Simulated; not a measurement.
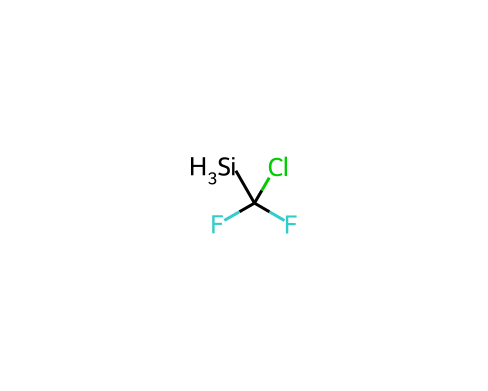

(Drawn from a calculation with the program.)

Skeletal drawing of a molecule.

Q: Write the SMILES.

A: FC(F)([SiH3])Cl

Q: Give the formula, hydrogens included.

A: CH3ClF2Si.

Q: An optimisation with PBE0-D4/def2-TZVP gave a structure of which point group?

A: Cs.

Time and hardware: the PBE0-D4/def2-TZVP relaxation behind this (8 atoms in its input) needed 20 s (wall time) on 4 threads of Arm Neoverse V1. The host was shared, and the program was a development build.
